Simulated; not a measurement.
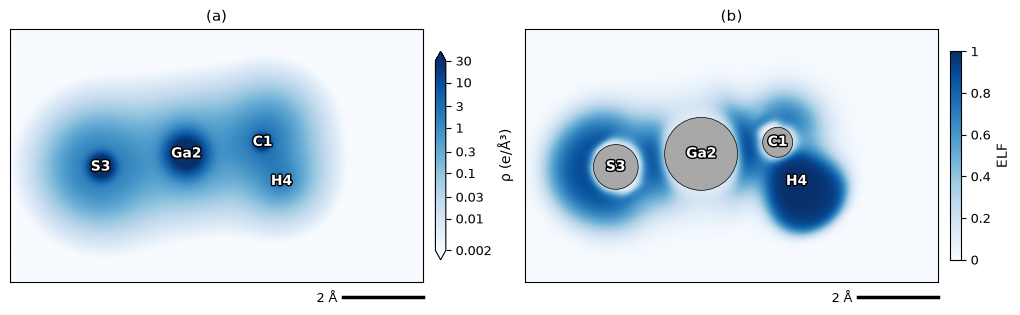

*CH3GaS (SMILES [CH3][Ga+][S]) (charge +1, doublet). (a) electron density; (b) ELF on the plane of atoms Ga2, C1 and H4. Grey discs cover the atomic cores in the ELF map.*

Geometry: B3LYP/6-31G*.

The calculation used an electronic-structure code, isolated molecule in a Gaussian basis; Kohn-Sham density functional theory, functional PBE0.

```yaml
atoms:
  - { symbol: C, position_ang: [-2.4783, -2.6644, 0.1637] }
  - { symbol: Ga, position_ang: [-1.7256, -3.7189, -1.2885] }
  - { symbol: S, position_ang: [-0.8910, -4.8963, -2.9065] }
  - { symbol: H, position_ang: [-3.5677, -2.6883, 0.0609] }
  - { symbol: H, position_ang: [-2.1660, -3.1208, 1.1075] }
  - { symbol: H, position_ang: [-2.0988, -1.6428, 0.0716] }
```

**Describe what can be read from this map.**

- Atoms in the plane: C, Ga, S and H.
- C–Ga (1.95 Å): ρ at the midpoint is about 0.81 e/Å³; the ELF peaks at about 0.85 between the atoms: a covalent bond.
- Ga–S (2.17 Å): ρ at the midpoint is about 0.76 e/Å³; the ELF peaks at about 0.85 in the valence shell of S, 0.9 Å from its nucleus, and is about 0.70 at the midpoint.
- C–H (1.09 Å): ρ at the midpoint is about 2 e/Å³; the ELF climbs to about 1 towards the hydrogen, as it does in any bond to H: an ordinary covalent bond to hydrogen.
- The ELF also peaks beside S3, away from the bonds: non-bonding electrons, paired or unpaired.

Time and hardware: the run behind this (6 atoms in its input) took 2.5 min of wall time on one thread of Intel Xeon Platinum 8259CL (Skylake/Cascade Lake). The command was `dft run input.yaml --threads 1 --pin off --max-ram 2610MiB --events-out events.jsonl --progress --plain --runs-dir runs`. The host was shared with other jobs. The program was a development build.
